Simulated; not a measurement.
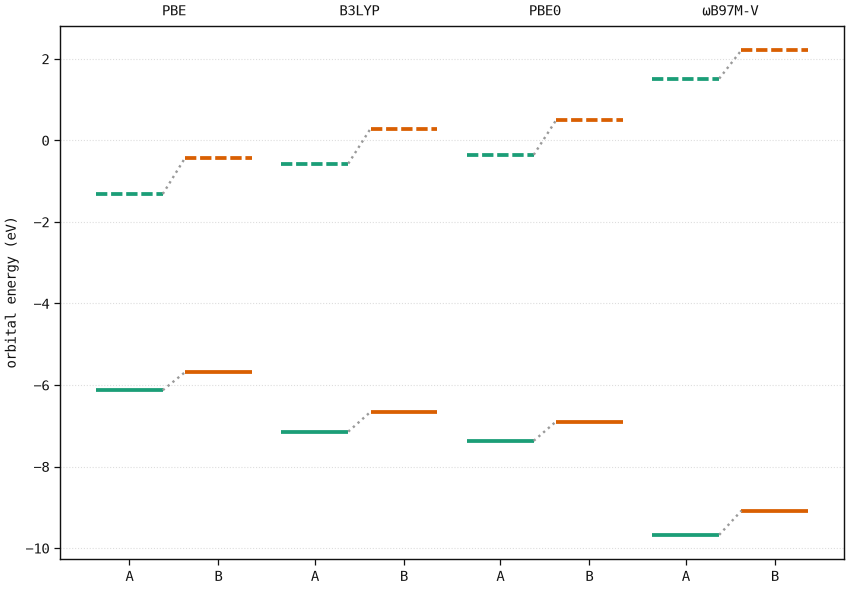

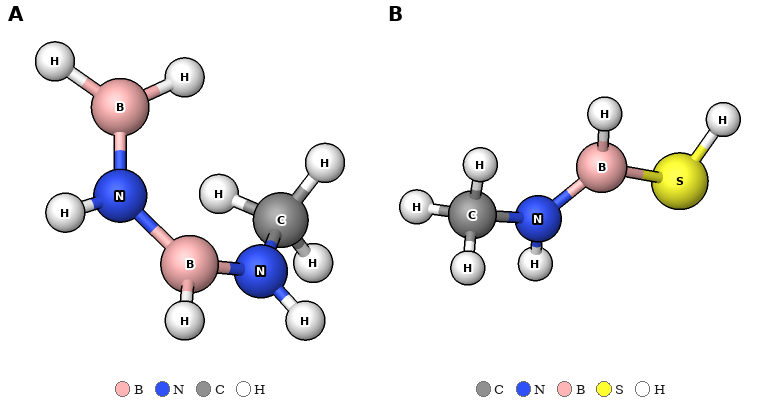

One change: A, CH₈B₂N₂ (SMILES BNBNC), becomes B, CH₆BNS (SMILES CNBS). BNH₃ (bound through N) on B is replaced by SH. HOMO (solid) and LUMO (dashed) computed in def2-TZVPP at PBE0-D4/def2-TZVP geometries, both minima by their frequencies, gas phase. Empty levels above zero depend strongly on the basis.

> What does the change do to HOMO and LUMO?

PBE: the HOMO rises by 0.44 eV, the LUMO rises by 0.88 eV, and the separation goes from 4.81 to 5.25 eV. B3LYP: the HOMO rises by 0.48 eV, the LUMO rises by 0.86 eV, and the separation goes from 6.57 to 6.94 eV. PBE0: the HOMO rises by 0.47 eV, the LUMO rises by 0.85 eV, and the separation goes from 7.01 to 7.39 eV. ωB97M-V: the HOMO rises by 0.59 eV, the LUMO rises by 0.70 eV, and the separation goes from 11.19 to 11.29 eV.

> Do the functionals agree on the effect?

They agree on the direction for both levels; the HOMO shift lies between 0.44 and 0.59 eV and the LUMO shift between 0.70 and 0.88 eV, while the separations themselves differ by up to 6.4 eV between functionals.

Note: one conformer of each flexible molecule.
